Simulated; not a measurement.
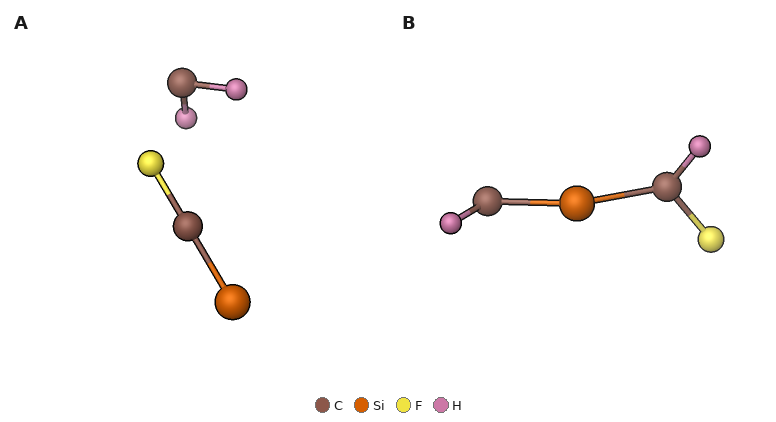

2 stationary structures of one formula. The species has charge −1 and is a spin singlet. Geometries: PBE0-D4/def2-TZVPD. Electronic energies: RHF-CCSD(T) (frozen core)/def2-TZVPPD, without zero-point energy. No frequency run is at hand to confirm each as a minimum.

Rank them by energy, lowest first.

B is lowest (C1); A lies 2.398 eV above it (Cs).

Give E(B) − E(A) in eV at these levels too: RHF-CCSD(T) (frozen core)/def2-TZVPPD; B3LYP-D4/def2-TZVPPD; PBE-D4/def2-TZVPPD; ωB97M-V/def2-TZVPPD; PBE0-D4/def2-TZVPD; PBE0-D4/def2-TZVPPD; r2SCAN-D4/def2-TZVPPD.

```csv
level,E(B) − E(A) (eV)
RHF-CCSD(T) (frozen core)/def2-TZVPPD,−2.398
B3LYP-D4/def2-TZVPPD,−2.440
PBE-D4/def2-TZVPPD,−2.649
ωB97M-V/def2-TZVPPD,−2.300
PBE0-D4/def2-TZVPD,−2.611
PBE0-D4/def2-TZVPPD,−2.617
r2SCAN-D4/def2-TZVPPD,−2.620
```

Time and hardware: 14 timed runs behind this (inputs of 6 atoms) took 2.1 to 64 s of wall time each (median 4.1 s), on 2 threads of Arm Neoverse V2 or Intel Xeon Platinum 8259CL. The hosts were shared, so the times are rough. The program was a development build.
